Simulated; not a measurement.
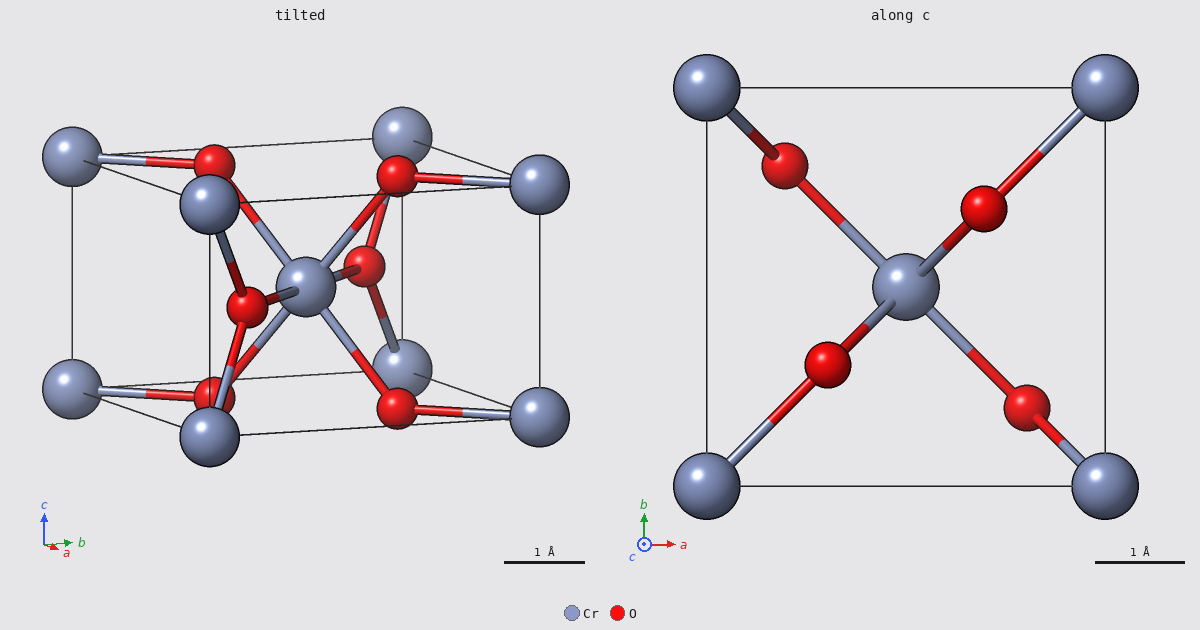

Shown here is a ball-and-stick view of the crystal, taken slightly off an axis and along the c axis. The wireframe shows the conventional unit cell. Cell: a = 4.50 Å, b = 4.50 Å, c = 2.96 Å, α = 90.00°, β = 90.00°, γ = 90.00°.

Provenance: a generated cell, made by putting these elements into a known structure type (the compound may or may not exist in this form); not relaxed. It was run through an electronic-structure code as a DFT input.

### What structure is drawn here?

The solid is CrO$_{2}$. The structure has P4_2/mnm (No. 136) symmetry and a primitive tetragonal lattice. The structure type is rutile. One cell contains 2 Cr, 4 O, 6 atoms in all. The neighbours of Cr are six O in a distorted octahedral arrangement at about 1.9 Å. O is linked to three Cr at about 1.9 Å. Not all metal-metal contacts are counted. The bonds build a three-dimensional framework.

Electronic-structure method: DFT, PAW plane waves, r2SCAN. Parameters: an energy cutoff of 500 eV, Brillouin-zone sampling on a 5×5×8 mesh, Fermi-Dirac smearing of 0.1 eV, collinear spins.

### Which atoms carry magnetic moments in this run, and how do they order?

The state reached is ferromagnetic. Sizes: Cr 1.9 μB; net moment 4.0 μB in the run's cell of 6 atoms.

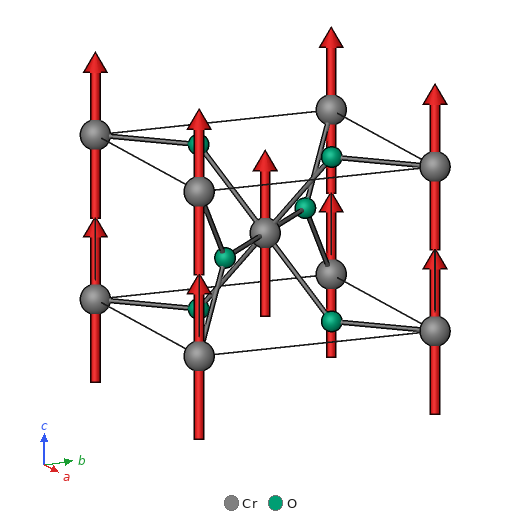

Site moments above 0.25 μB as arrows, small induced ones on non-metal atoms left out (red along the largest or up, blue against, purple across). The run's cell of 6 atoms is drawn.

### Is it conducting or gapped at this level?

A metal: bands cross the Fermi level.

### What are the atomic charges by Bader's partition?

Cr +2.07 e; O -1.04 e.

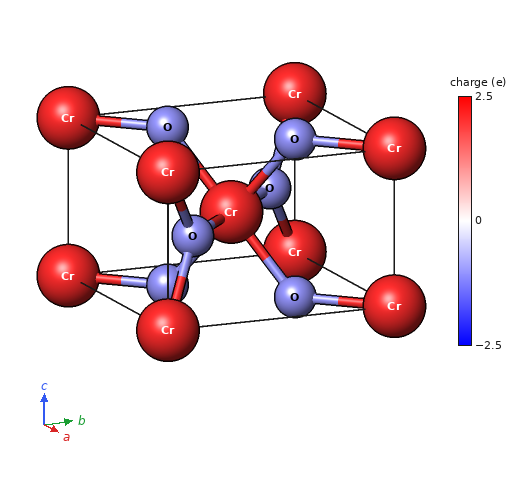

The atoms coloured by those charges. The run's cell of 6 atoms is drawn.

### Is this an equilibrium geometry for the method given?

No. The largest force is 0.03 eV/Å, on O. The pressure is -12.6 GPa, so the cell would contract.

Time and hardware: the run behind this (6 atoms in its input) needed 85 s of wall time on one thread (processor not recorded). The program was a development build.
